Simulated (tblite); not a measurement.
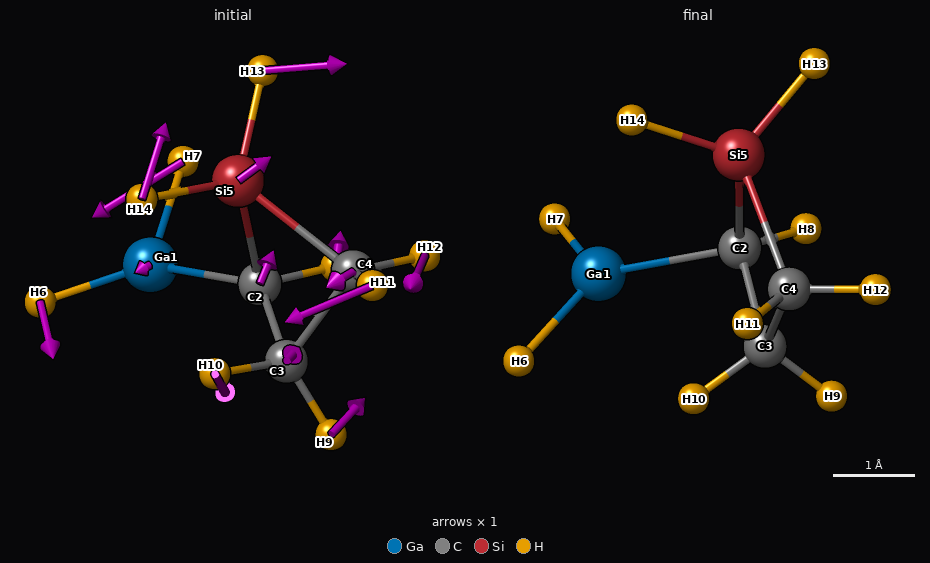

The structure of C3H9GaSi before (left) and after (right) a relaxation, at one scale. The purple arrows give the displacements, at their true length.

A ball-and-stick model, seen from a free direction.

Computed with GFN2-xTB geometry optimisation, gas phase (tblite). 

Describe what moved and what it gained.

H7 moves most after the best rigid fit: 1.39 Å. Largest moves by element: H 1.39 Å, Si 0.55 Å, C 0.53 Å, Ga 0.26 Å. Some distances before and after: Ga1–C2 1.856 → 2.022 Å, Ga1–H6 1.447 → 1.591 Å, C4–Si5 1.852 → 1.910 Å, C2–C3 1.496 → 1.548 Å. Bond angles that change, for instance: Ga1–C2–C3 137.4° → 109.2°, C2–Ga1–H7 107.9° → 128.9°, C2–C3–C4 87.5° → 100.3°. Among other motions, torsion angles change about C3–C4 by about 35°, C2–C3 by about 35°, C4–Si5 by about 30°. After 94 geometry steps the energy has fallen by 152.6 kJ/mol.

Timing: the GFN2-xTB geometry optimisation behind this (14 atoms in its input) needed 0.49 s on one thread of Arm Neoverse V2, with a peak memory of 0.18 GiB. The host was shared, so the time is rough.
